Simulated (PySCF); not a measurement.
# C5H12BOP (SMILES CC/C(=C\BP)OC): what the fields show

Input file:

```
{"job": {"kind": "nmr", "xc": "PBE0", "basis": "pcSseg-1"}, "charge": 0, "multiplicity": 1}
C     -1.249483    -2.172566     0.309860
C     -1.023588    -1.162666    -0.816960
C     -0.593649     0.166789    -0.261239
C      0.681953     0.506604     0.027730
B      1.922875    -0.354631    -0.155137
P      3.586323     0.325880     0.415028
O     -1.678518     0.952994    -0.076079
C     -1.528967     2.232897     0.493149
H     -2.005002    -1.807158     1.000916
H     -0.324608    -2.333951     0.857396
H     -1.584996    -3.121721    -0.100728
H     -1.957660    -1.014831    -1.361584
H     -0.266902    -1.539896    -1.501480
H      0.831165     1.501895     0.434941
H      1.891411    -1.463435    -0.533975
H      3.458083     1.641315     0.008788
H      4.370933    -0.049430    -0.658581
H     -2.533296     2.648133     0.556998
H     -0.909239     2.878246    -0.136748
H     -1.091980     2.176209     1.494670
```

Run with:

```sh
OMP_NUM_THREADS=1 python probes_run.py task.json out
```

Geometry: GFN2-xTB.

Level of theory: PBE0/pcSseg-1, SCF density, gas phase, non-relativistic (PySCF).

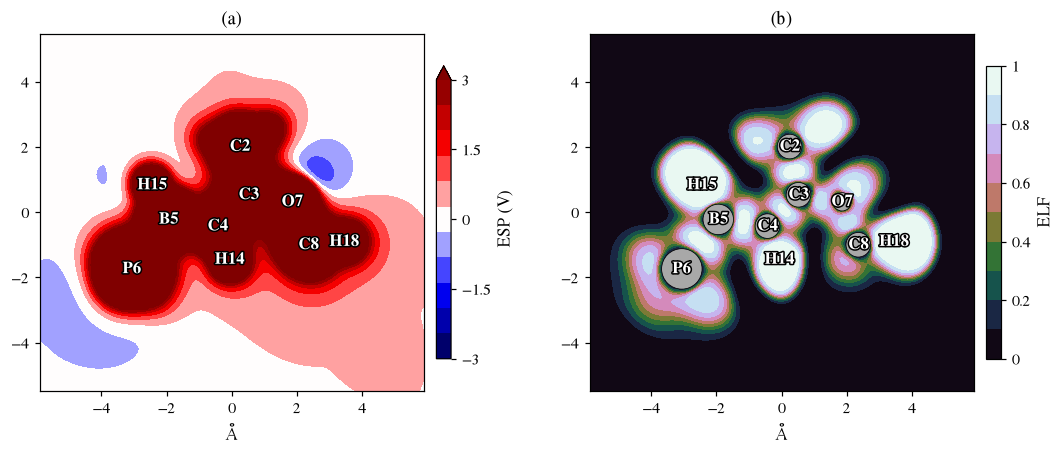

Figure 1. (a) electrostatic potential; (b) ELF on the plane of atoms C3, C4 and B5. Grey discs cover the atomic cores in the ELF map.

> Read the bonding off the picture.

- Atoms in the plane: C, B, P, O and H.
- C–C (1.35 Å): the ELF peaks at about 0.95 between the atoms: a covalent bond.
- C–O (1.35 Å): the ELF peaks at about 0.90 between the atoms, as expected for a shared but strongly polarised pair.
- C–B (1.52 Å): the ELF peaks at about 0.95 between the atoms (a covalent bond).
- B–P (1.89 Å): the ELF peaks at about 0.95 between the atoms (a covalent bond).
- C–H (1.09 Å): the ELF climbs to about 1 towards the hydrogen, as it does in any bond to H; a covalent bond by its length.
- The ELF also peaks beside O7, away from the bonds: lone-pair regions.
- In this plane, outside the dense part of the molecule, the potential is most negative (−1.2 V) near O7.

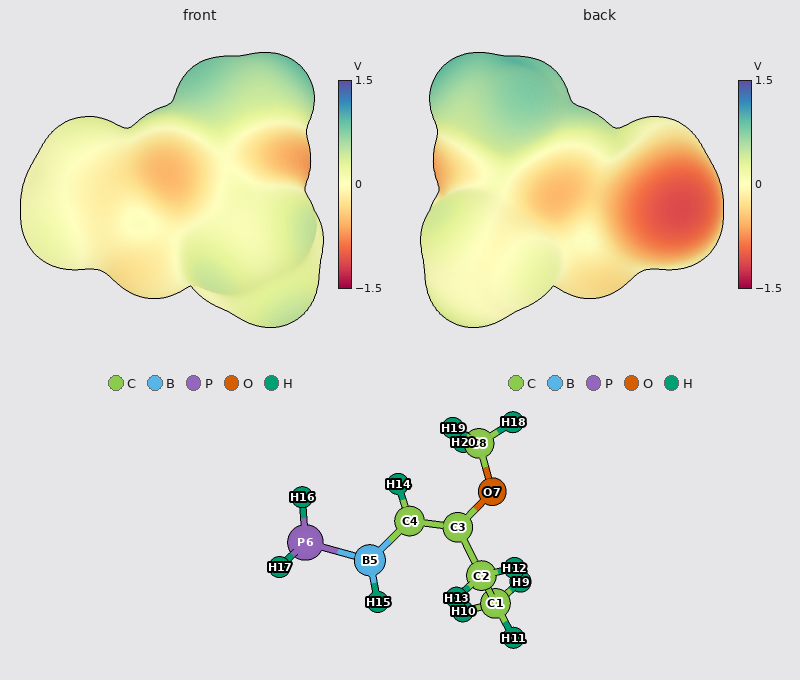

Figure 2. The electrostatic potential painted on the density surface at 0.001 e/bohr³, seen from the front and from behind; the colour scale runs from red (negative) to blue (positive). The bare structure is drawn below in the same view.

> Which sites attract a positive test charge, and which a negative one?

A positive charge is drawn to the negative regions and a negative charge to the positive ones. The most negative region (about −1.1 V, or −25 kcal/mol for a unit charge) lies over P6, the most positive (about +0.9 V, or +21 kcal/mol for a unit charge) over C8 and H18.

> What dipole moment does the calculation give?

Its dipole moment is 2.71 D.

Timing: the PBE0/pcSseg-1 NMR shielding run behind this (20 atoms in its input) took 43 s on one thread of Arm Neoverse V2, with a peak memory of 0.91 GiB. The host was shared with other jobs.
